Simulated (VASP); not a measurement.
TiC₃: geometry relaxation (part 1 of 5)

TiC₃ (I4/mmm, 4 atoms in the cell), computed with Kohn-Sham DFT of a periodic cell, PBE, VASP PAW PBE potentials, recommended, no spin polarisation (VASP 6.6.1).

The structure was built on a prototype by a generator; it need not be a known phase. The run did not end well.

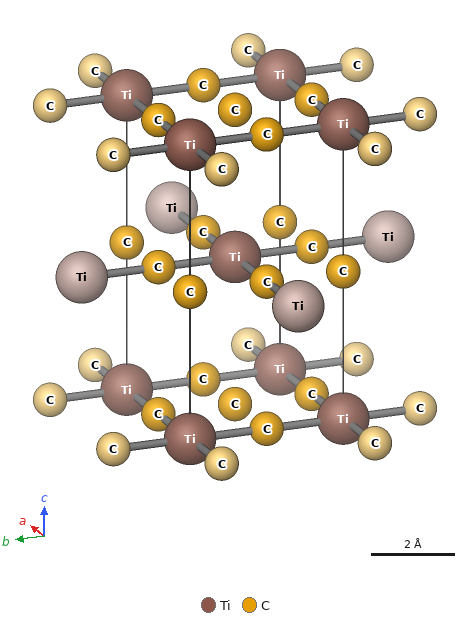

Figure 1. The input geometry (ball-and-stick view of the cell 2 times as large as that of the calculation, set on its symmetry axes, seen at an oblique angle; neighbours outside the cell are drawn fainter). An atom can appear more than once, as a periodic image.

INCAR
```
SYSTEM = TiC3
ALGO = Fast ; EDIFF = 1E-4
EDIFFG = -0.08 ; ENCUT = 520
GGA = PE ; IBRION = 2
ISIF = 3 ; ISMEAR = 0
LASPH = .TRUE. ; LCHARG = .FALSE.
LREAL = .FALSE. ; LWAVE = .FALSE.
NELM = 60 ; NSW = 24
PREC = Normal ; SIGMA = 0.15
```

KPOINTS
```
k-points
0
G
  7 7 7
  0 0 0
```

POSCAR
```
TiC3
1.0
   -2.0082452300      2.0082452300      3.7648021600
    2.0082452300     -2.0082452300      3.7648021600
    2.0082452300      2.0082452300     -3.7648021600
Ti C
1 3
Direct
    0.0000000000      0.0000000000      0.0000000000
    0.5000000000      0.0000000000      0.5000000000
    0.0000000000      0.5000000000      0.5000000000
    0.5000000000      0.5000000000      0.0000000000
```

Machine: 1 thread of Intel Xeon @ 2.50GHz (Skylake/Cascade Lake), 176 GiB of memory available, shared host.

Launched with:
```bash
cat potpaw_PBE.64/Ti_sv/POTCAR potpaw_PBE.64/C/POTCAR > POTCAR
mpirun -np 1 vasp_std > vasp.out
```

OSZICAR
```
N       E                     dE             d eps       ncg     rms          rms(c)
DAV:   1     0.193101939741E+03    0.19310E+03   -0.11950E+04  1280   0.148E+03
DAV:   2    -0.737415137875E+01   -0.20048E+03   -0.19858E+03  1376   0.380E+02
DAV:   3    -0.303433073252E+02   -0.22969E+02   -0.22538E+02  2320   0.111E+02
DAV:   4    -0.309133421206E+02   -0.57003E+00   -0.56624E+00  1448   0.194E+01
DAV:   5    -0.309411184733E+02   -0.27776E-01   -0.27746E-01  2168   0.366E+00    0.177E+01
RMM:   6    -0.254968209368E+02    0.54443E+01   -0.40885E+01  1781   0.430E+01    0.543E+00
RMM:   7    -0.252182488987E+02    0.27857E+00   -0.41025E+00  1608   0.150E+01    0.347E+00
RMM:   8    -0.252789266555E+02   -0.60678E-01   -0.10922E+00  1799   0.638E+00    0.228E+00
RMM:   9    -0.253120083902E+02   -0.33082E-01   -0.35365E-01  1811   0.432E+00    0.692E-01
RMM:  10    -0.253245890864E+02   -0.12581E-01   -0.23462E-01  1841   0.323E+00    0.608E-01
RMM:  11    -0.253299571523E+02   -0.53681E-02   -0.71266E-02  1969   0.148E+00    0.684E-01
RMM:  12    -0.253342614091E+02   -0.43043E-02   -0.31886E-02  1856   0.796E-01    0.888E-01
RMM:  13    -0.253289475782E+02    0.53138E-02   -0.12949E-02  1720   0.915E-01    0.566E-01
RMM:  14    -0.253279299960E+02    0.10176E-02   -0.57653E-02  1840   0.146E+00    0.313E-01
RMM:  15    -0.253283737158E+02   -0.44372E-03   -0.69740E-03  1655   0.481E-01    0.337E-01
RMM:  16    -0.253287228245E+02   -0.34911E-03   -0.24456E-03  1553   0.235E-01    0.360E-01
RMM:  17    -0.253278164222E+02    0.90640E-03   -0.13226E-03  1472   0.233E-01    0.220E-01
RMM:  18    -0.253275499658E+02    0.26646E-03   -0.16920E-03  1486   0.197E-01    0.152E-01
RMM:  19    -0.253274058816E+02    0.14408E-03   -0.15639E-03  1536   0.180E-01    0.639E-02
RMM:  20    -0.253274427380E+02   -0.36856E-04   -0.93649E-04  1276   0.138E-01
   1 F= -.25327443E+02 E0= -.25301492E+02  d E =-.253274E+02
       N       E                     dE             d eps       ncg     rms          rms(c)
DAV:   1    -0.262431854263E+02   -0.91578E+00   -0.24577E+01  1824   0.689E+01    0.894E+00
RMM:   2    -0.253943893752E+02    0.84880E+00   -0.54713E+00  1614   0.243E+01    0.263E+00
RMM:   3    -0.253218459428E+02    0.72543E-01   -0.84031E-01  1707   0.813E+00    0.143E+00
RMM:   4    -0.253219045449E+02   -0.58602E-04   -0.35980E-01  1820   0.425E+00    0.550E-01
RMM:   5    -0.253350489317E+02   -0.13144E-01   -0.14262E-01  1851   0.252E+00    0.394E-01
RMM:   6    -0.253474717364E+02   -0.12423E-01   -0.69316E-02  1876   0.180E+00    0.448E-01
RMM:   7    -0.253506290340E+02   -0.31573E-02   -0.24532E-02  1793   0.116E+00    0.253E-01
RMM:   8    -0.253540948217E+02   -0.34658E-02   -0.21639E-02  1828   0.900E-01    0.112E-01
RMM:   9    -0.253548365173E+02   -0.74170E-03   -0.86744E-03  1776   0.510E-01    0.709E-02
RMM:  10    -0.253551473955E+02   -0.31088E-03   -0.27585E-03  1457   0.285E-01    0.587E-02
RMM:  11    -0.253553341917E+02   -0.18680E-03   -0.16589E-03  1281   0.194E-01    0.282E-02
RMM:  12    -0.253554019730E+02   -0.67781E-04   -0.82686E-04  1182   0.188E-01
   2 F= -.25355402E+02 E0= -.25333115E+02  d E =-.279592E-01
       N       E                     dE             d eps       ncg     rms          rms(c)
DAV:   1    -0.255346980177E+02   -0.17936E+00   -0.40262E+00  2048   0.280E+01    0.404E+00
RMM:   2    -0.254446692310E+02    0.90029E-01   -0.17917E+00  1643   0.128E+01    0.174E+00
RMM:   3    -0.253701530936E+02    0.74516E-01   -0.21276E-01  1565   0.489E+00    0.719E-01
RMM:   4    -0.253676089261E+02    0.25442E-02   -0.90000E-02  1698   0.213E+00    0.332E-01
RMM:   5    -0.253713661582E+02   -0.37572E-02   -0.43045E-02  1941   0.125E+00    0.217E-01
RMM:   6    -0.253741041940E+02   -0.27380E-02   -0.16642E-02  1852   0.817E-01    0.248E-01
RMM:   7    -0.253747760866E+02   -0.67189E-03   -0.49079E-03  1638   0.416E-01    0.234E-01
RMM:   8    -0.253754293989E+02   -0.65331E-03   -0.23920E-03  1534   0.374E-01    0.123E-01
RMM:   9    -0.253754512947E+02   -0.21896E-04   -0.48457E-03  1741   0.461E-01    0.957E-02
RMM:  10    -0.253754371682E+02    0.14126E-04   -0.97394E-04  1386   0.214E-01
   3 F= -.25375437E+02 E0= -.25350898E+02  d E =-.479944E-01
       N       E                     dE             d eps       ncg     rms          rms(c)
DAV:   1    -0.253763819492E+02   -0.93065E-03   -0.20546E-02  1968   0.205E+00    0.304E-01
RMM:   2    -0.253757260995E+02    0.65585E-03   -0.10997E-02  1666   0.961E-01    0.137E-01
RMM:   3    -0.253752999606E+02    0.42614E-03   -0.12180E-03  1461   0.368E-01    0.518E-02
RMM:   4    -0.253752985342E+02    0.14264E-05   -0.56441E-04  1230   0.163E-01
   4 F= -.25375299E+02 E0= -.25350629E+02  d E =-.478558E-01
       N       E                     dE             d eps       ncg     rms          rms(c)
DAV:   1    -0.253755975943E+02   -0.29763E-03   -0.47846E-03  2032   0.840E-01    0.138E-01
RMM:   2    -0.253754889777E+02    0.10862E-03   -0.14314E-03  1499   0.368E-01    0.547E-02
RMM:   3    -0.253754352624E+02    0.53715E-04   -0.20677E-04   912   0.154E-01
   5 F= -.25375435E+02 E0= -.25350796E+02  d E =-.479925E-01
       N       E                     dE             d eps       ncg     rms          rms(c)
DAV:   1    -0.254410747695E+02   -0.65586E-01   -0.13671E+00  1392   0.135E+01    0.158E+00
RMM:   2    -0.253976416812E+02    0.43433E-01   -0.16585E-01  1481   0.415E+00    0.756E-01
RMM:   3    -0.253861957493E+02    0.11446E-01   -0.29166E-02  1529   0.157E+00    0.369E-01
RMM:   4    -0.253844189316E+02    0.17768E-02   -0.27616E-02  1600   0.131E+00    0.150E-01
RMM:   5    -0.253852344891E+02   -0.81556E-03   -0.78192E-03  1858   0.596E-01    0.112E-01
RMM:   6    -0.253855455827E+02   -0.31109E-03   -0.24078E-03  1504   0.300E-01    0.889E-02
RMM:   7    -0.253857564751E+02   -0.21089E-03   -0.98141E-04  1310   0.210E-01    0.587E-02
RMM:   8    -0.253858445576E+02   -0.88082E-04   -0.69433E-04  1249   0.232E-01
   6 F= -.25385845E+02 E0= -.25361158E+02  d E =-.104093E-01
       N       E                     dE             d eps       ncg     rms          rms(c)
DAV:   1    -0.259069185259E+02   -0.52116E+00   -0.12730E+01  1416   0.413E+01    0.457E+00
RMM:   2    -0.255079243570E+02    0.39899E+00   -0.13403E+00  1472   0.121E+01    0.214E+00
RMM:   3    -0.254193187978E+02    0.88606E-01   -0.25938E-01  1523   0.472E+00    0.101E+00
RMM:   4    -0.254112839889E+02    0.80348E-02   -0.27614E-01  1618   0.421E+00    0.533E-01
RMM:   5    -0.254165332517E+02   -0.52493E-02   -0.62039E-02  1810   0.188E+00    0.334E-01
RMM:   6    -0.254192963233E+02   -0.27631E-02   -0.22360E-02  1845   0.932E-01    0.293E-01
RMM:   7    -0.254210589831E+02   -0.17627E-02   -0.72012E-03  1801   0.608E-01    0.183E-01
RMM:   8    -0.254219748864E+02   -0.91590E-03   -0.59190E-03  1690   0.603E-01    0.172E-01
RMM:   9    -0.254220212834E+02   -0.46397E-04   -0.28434E-03  1454   0.320E-01    0.513E-02
RMM:  10    -0.254220879013E+02   -0.66618E-04   -0.67078E-04  1183   0.157E-01
   7 F= -.25422088E+02 E0= -.25397803E+02  d E =-.466526E-01
       N       E                     dE             d eps       ncg     rms          rms(c)
DAV:   1    -0.274585516387E+02   -0.20365E+01   -0.55486E+01  1408   0.867E+01    0.917E+00
RMM:   2    -0.258516693930E+02    0.16069E+01   -0.52009E+00  1476   0.238E+01    0.425E+00
RMM:   3    -0.255076417216E+02    0.34403E+00   -0.10781E+00  1532   0.952E+00    0.190E+00
RMM:   4    -0.254813672097E+02    0.26275E-01   -0.10046E+00  1604   0.828E+00    0.106E+00
RMM:   5    -0.255031804687E+02   -0.21813E-01   -0.23211E-01  1818   0.390E+00    0.724E-01
RMM:   6    -0.255158521166E+02   -0.12672E-01   -0.99568E-02  1980   0.200E+00    0.920E-01
RMM:   7    -0.255176981290E+02   -0.18460E-02   -0.20814E-02  1926   0.921E-01    0.896E-01
RMM:   8    -0.255198492604E+02   -0.21511E-02   -0.80199E-03  1714   0.595E-01    0.783E-01
RMM:   9    -0.255440621167E+02   -0.24213E-01   -0.15816E-01  2171   0.402E+00    0.166E+00
RMM:  10    -0.255240579364E+02    0.20004E-01   -0.56929E-02  1957   0.256E+00    0.172E-01
RMM:  11    -0.255247726674E+02   -0.71473E-03   -0.18946E-02  1833   0.103E+00    0.575E-01
RMM:  12    -0.255249758479E+02   -0.20318E-03   -0.32325E-03  1571   0.535E-01    0.340E-01
RMM:  13    -0.255250239544E+02   -0.48106E-04   -0.21038E-03  1459   0.435E-01    0.105E-01
RMM:  14    -0.255251290184E+02   -0.10506E-03   -0.82883E-04  1252   0.254E-01    0.344E-02
RMM:  15    -0.255251412369E+02   -0.12219E-04   -0.30981E-04  1068   0.139E-01
   8 F= -.25525141E+02 E0= -.25503738E+02  d E =-.149706E+00
       N       E                     dE             d eps       ncg     rms          rms(c)
DAV:   1    -0.339993048469E+02   -0.84742E+01   -0.27091E+02  1368   0.192E+02    0.195E+01
RMM:   2    -0.272934060794E+02    0.67059E+01   -0.20452E+01  1439   0.486E+01    0.893E+00
RMM:   3    -0.258341043923E+02    0.14593E+01   -0.48977E+00  1522   0.202E+01    0.380E+00
RMM:   4    -0.257867871703E+02    0.47317E-01   -0.37810E+00  1617   0.162E+01    0.233E+00
RMM:   5    -0.258605956638E+02   -0.73808E-01   -0.82474E-01  1801   0.820E+00    0.148E+00
RMM:   6    -0.259096021410E+02   -0.49006E-01   -0.36040E-01  1953   0.404E+00    0.140E+00
RMM:   7    -0.259491052868E+02   -0.39503E-01   -0.21279E-01  1729   0.454E+00    0.740E-01
RMM:   8    -0.259507908098E+02   -0.16855E-02   -0.91859E-02  1983   0.196E+00    0.623E-01
RMM:   9    -0.259503052052E+02    0.48560E-03   -0.36984E-02  1819   0.109E+00    0.315E-01
RMM:  10    -0.259510330843E+02   -0.72788E-03   -0.12933E-02  1787   0.599E-01    0.262E-01
RMM:  11    -0.259612656924E+02   -0.10233E-01   -0.21312E-02  1849   0.144E+00    0.103E+00
RMM:  12    -0.259528128563E+02    0.84528E-02   -0.25390E-02  1850   0.181E+00    0.169E+00
RMM:  13    -0.259503113646E+02    0.25015E-02   -0.37064E-02  1870   0.172E+00    0.296E-01
RMM:  14    -0.259507247180E+02   -0.41335E-03   -0.44082E-03  1670   0.468E-01    0.503E-02
RMM:  15    -0.259507573121E+02   -0.32594E-04   -0.73404E-04  1284   0.200E-01
   9 F= -.25950757E+02 E0= -.25927398E+02  d E =-.575322E+00
       N       E                     dE             d eps       ncg     rms          rms(c)
DAV:   1    -0.555356104486E+02   -0.29585E+02   -0.16216E+03  1576   0.470E+02    0.511E+01
RMM:   2    -0.297353656454E+02    0.25800E+02   -0.90581E+01  1472   0.114E+02    0.236E+01
RMM:   3    -0.235089882486E+02    0.62264E+01   -0.37229E+01  1635   0.543E+01    0.845E+00
RMM:   4    -0.241971030188E+02   -0.68811E+00   -0.17466E+01  1732   0.295E+01    0.288E+00
RMM:   5    -0.246366757927E+02   -0.43957E+00   -0.47346E+00  1853   0.154E+01    0.366E+00
RMM:   6    -0.247883679823E+02   -0.15169E+00   -0.13399E+00  1897   0.817E+00    0.488E+00
RMM:   7    -0.250124205222E+02   -0.22405E+00   -0.73659E-01  1761   0.681E+00    0.329E+00
RMM:   8    -0.250643764583E+02   -0.51956E-01   -0.39740E-01  1815   0.427E+00    0.415E+00
RMM:   9    -0.250570180210E+02    0.73584E-02   -0.12089E-01  1870   0.240E+00    0.390E+00
RMM:  10    -0.250637736000E+02   -0.67556E-02   -0.63427E-02  1837   0.157E+00    0.351E+00
RMM:  11    -0.250625901611E+02    0.11834E-02   -0.30659E-02  1838   0.106E+00    0.317E+00
RMM:  12    -0.250557987076E+02    0.67915E-02   -0.29044E-02  1775   0.164E+00    0.214E+00
RMM:  13    -0.250561834083E+02   -0.38470E-03   -0.85660E-03  1585   0.430E-01    0.221E+00
RMM:  14    -0.250517027149E+02    0.44807E-02   -0.12742E-02  1676   0.112E+00    0.148E+00
RMM:  15    -0.250479405178E+02    0.37622E-02   -0.22159E-02  1900   0.161E+00    0.425E-01
RMM:  16    -0.250477752988E+02    0.16522E-03   -0.43162E-03  1535   0.593E-01    0.636E-02
RMM:  17    -0.250478765124E+02   -0.10121E-03   -0.12126E-03  1194   0.222E-01    0.490E-03
RMM:  18    -0.250479294949E+02   -0.52983E-04   -0.61556E-04   923   0.117E-01
  10 F= -.25047929E+02 E0= -.25037581E+02  d E =0.327506E+00
       N       E                     dE             d eps       ncg     rms          rms(c)
DAV:   1    -0.993776494879E+02   -0.74330E+02   -0.16713E+03  1464   0.547E+02    0.854E+01
RMM:   2    -0.442025496048E+02    0.55175E+02   -0.38821E+02  1437   0.261E+02    0.247E+01
RMM:   3    -0.351490146094E+02    0.90535E+01   -0.13226E+02  1648   0.859E+01    0.201E+01
RMM:   4    -0.358886689903E+02   -0.73965E+00   -0.13326E+02  1629   0.117E+02    0.291E+01
RMM:   5    -0.223447287482E+02    0.13544E+02   -0.45083E+01  1555   0.638E+01    0.656E+00
RMM:   6    -0.243819722684E+02   -0.20372E+01   -0.13224E+01  1847   0.227E+01    0.624E+00
RMM:   7    -0.249106730543E+02   -0.52870E+00   -0.68406E+00  1845   0.139E+01    0.281E+00
RMM:   8    -0.253481759181E+02   -0.43750E+00   -0.30588E+00  1977   0.865E+00    0.205E+00
RMM:   9    -0.254995784461E+02   -0.15140E+00   -0.32478E+00  1765   0.100E+01    0.179E+00
RMM:  10    -0.256506011394E+02   -0.15102E+00   -0.13903E+00  1861   0.452E+00    0.243E+00
RMM:  11    -0.257388805506E+02   -0.88279E-01   -0.10225E+00  1851   0.294E+00    0.287E+00
RMM:  12    -0.257505199353E+02   -0.11639E-01   -0.46757E-01  1805   0.231E+00    0.234E+00
RMM:  13    -0.257629054834E+02   -0.12386E-01   -0.45026E-01  1714   0.305E+00    0.117E+00
RMM:  14    -0.258096857963E+02   -0.46780E-01   -0.47969E-01  1851   0.372E+00    0.877E-01
RMM:  15    -0.258261557453E+02   -0.16470E-01   -0.25945E-01  1778   0.160E+00    0.831E-01
RMM:  16    -0.258515985082E+02   -0.25443E-01   -0.16147E-01  1783   0.106E+00    0.884E-01
RMM:  17    -0.259318621419E+02   -0.80264E-01   -0.79232E-01  1676   0.102E+00    0.923E-01
RMM:  18    -0.259522624300E+02   -0.20400E-01   -0.28851E-01  1588   0.910E-01    0.780E-01
RMM:  19    -0.259621580774E+02   -0.98956E-02   -0.11062E-01  1516   0.579E-01    0.719E-01
RMM:  20    -0.259649204082E+02   -0.27623E-02   -0.80215E-02  1756   0.693E-01    0.483E-01
RMM:  21    -0.259707136618E+02   -0.57933E-02   -0.75837E-02  1654   0.629E-01    0.221E-01
RMM:  22    -0.259756129061E+02   -0.48992E-02   -0.61928E-02  1554   0.478E-01    0.962E-02
RMM:  23    -0.259821647240E+02   -0.65518E-02   -0.70473E-02  1126   0.352E-01    0.609E-02
RMM:  24    -0.259870493025E+02   -0.48846E-02   -0.53372E-02   961   0.285E-01    0.650E-02
RMM:  25    -0.259930097766E+02   -0.59605E-02   -0.62414E-02   980   0.283E-01    0.738E-02
RMM:  26    -0.259974346519E+02   -0.44249E-02   -0.47245E-02   901   0.241E-01    0.863E-02
RMM:  27    -0.260016285312E+02   -0.41939E-02   -0.43658E-02   754   0.215E-01    0.954E-02
RMM:  28    -0.260048477678E+02   -0.32192E-02   -0.34360E-02   874   0.215E-01    0.112E-01
RMM:  29    -0.260072352519E+02   -0.23875E-02   -0.27267E-02   870   0.199E-01    0.121E-01
RMM:  30    -0.260093165343E+02   -0.20813E-02   -0.25608E-02   722   0.184E-01    0.127E-01
RMM:  31    -0.260111576503E+02   -0.18411E-02   -0.23235E-02   741   0.178E-01    0.128E-01
RMM:  32    -0.260128641498E+02   -0.17065E-02   -0.21709E-02   738   0.175E-01    0.127E-01
RMM:  33    -0.260256207418E+02   -0.12757E-01   -0.20502E-02   886   0.184E-01    0.137E-01
RMM:  34    -0.260269677512E+02   -0.13470E-02   -0.21273E-02   665   0.175E-01    0.142E-01
RMM:  35    -0.260282511582E+02   -0.12834E-02   -0.18273E-02   593   0.164E-01    0.145E-01
RMM:  36    -0.260294600455E+02   -0.12089E-02   -0.17628E-02   947   0.185E-01    0.161E-01
RMM:  37    -0.260305692228E+02   -0.11092E-02   -0.16351E-02   742   0.167E-01    0.174E-01
RMM:  38    -0.260316778704E+02   -0.11086E-02   -0.16481E-02   706   0.163E-01    0.182E-01
RMM:  39    -0.260327541950E+02   -0.10763E-02   -0.15857E-02   816   0.161E-01    0.185E-01
RMM:  40    -0.260338368573E+02   -0.10827E-02   -0.16056E-02   768   0.159E-01    0.177E-01
RMM:  41    -0.260349023048E+02   -0.10654E-02   -0.15614E-02   807   0.159E-01    0.167E-01
RMM:  42    -0.260360038282E+02   -0.11015E-02   -0.15816E-02   882   0.175E-01    0.149E-01
RMM:  43    -0.260371187409E+02   -0.11149E-02   -0.15555E-02   840   0.157E-01    0.148E-01
RMM:  44    -0.260382321180E+02   -0.11134E-02   -0.15668E-02   615   0.137E-01    0.151E-01
RMM:  45    -0.260393700224E+02   -0.11379E-02   -0.15469E-02   600   0.130E-01    0.157E-01
RMM:  46    -0.260404758944E+02   -0.11059E-02   -0.15520E-02   713   0.134E-01    0.154E-01
RMM:  47    -0.260415949624E+02   -0.11191E-02   -0.15437E-02   894   0.150E-01    0.157E-01
RMM:  48    -0.260427333722E+02   -0.11384E-02   -0.15359E-02   843   0.140E-01    0.144E-01
RMM:  49    -0.260438913868E+02   -0.11580E-02   -0.15162E-02   892   0.154E-01    0.115E-01
RMM:  50    -0.260450742320E+02   -0.11828E-02   -0.15129E-02   859   0.154E-01    0.821E-02
RMM:  51    -0.260462474229E+02   -0.11732E-02   -0.14648E-02   818   0.148E-01    0.575E-02
RMM:  52    -0.260474479504E+02   -0.12005E-02   -0.14788E-02   844   0.134E-01    0.537E-02
RMM:  53    -0.260485971243E+02   -0.11492E-02   -0.13941E-02   764   0.119E-01    0.484E-02
RMM:  54    -0.260497794130E+02   -0.11823E-02   -0.14097E-02   801   0.123E-01    0.416E-02
RMM:  55    -0.260508758571E+02   -0.10964E-02   -0.12929E-02   727   0.113E-01    0.364E-02
RMM:  56    -0.260519917072E+02   -0.11159E-02   -0.12927E-02   649   0.103E-01    0.346E-02
RMM:  57    -0.260529896282E+02   -0.99792E-03   -0.11489E-02   609   0.957E-02    0.343E-02
RMM:  58    -0.260539963592E+02   -0.10067E-02   -0.11390E-02   545   0.895E-02    0.393E-02
RMM:  59    -0.260548470100E+02   -0.85065E-03   -0.96026E-03   552   0.830E-02    0.405E-02
RMM:  60    -0.260556938838E+02   -0.84687E-03   -0.93975E-03   580   0.809E-02
  11 F= -.26055694E+02 E0= -.26039809E+02  d E =-.680259E+00
       N       E                     dE             d eps       ncg     rms          rms(c)
DAV:   1    -0.335775640140E+02   -0.75227E+01   -0.29884E+02  1400   0.210E+02    0.203E+01
RMM:   2    -0.278225656765E+02    0.57550E+01   -0.23111E+01  1510   0.522E+01    0.902E+00
RMM:   3    -0.266922997513E+02    0.11303E+01   -0.74645E+00  1631   0.230E+01    0.322E+00
RMM:   4    -0.267230470508E+02   -0.30747E-01   -0.28185E+00  1714   0.128E+01    0.113E+00
RMM:   5    -0.268221248558E+02   -0.99078E-01   -0.82709E-01  1927   0.627E+00    0.123E+00
RMM:   6    -0.268514389974E+02   -0.29314E-01   -0.23661E-01  2025   0.301E+00    0.130E+00
RMM:   7    -0.268578825891E+02   -0.64436E-02   -0.14739E-01  1741   0.329E+00    0.326E+00
RMM:   8    -0.268943940832E+02   -0.36511E-01   -0.33887E-01  1741   0.642E+00    0.103E+00
RMM:   9    -0.268927629562E+02    0.16311E-02   -0.43546E-02  1773   0.179E+00    0.119E-01
```

The PBE cell relaxation behind this (4 atoms in its input) lasted 11 min of wall time on one MPI rank of Intel Xeon Platinum 8259CL (Skylake/Cascade Lake). The machine was shared with other jobs, which can slow a run.
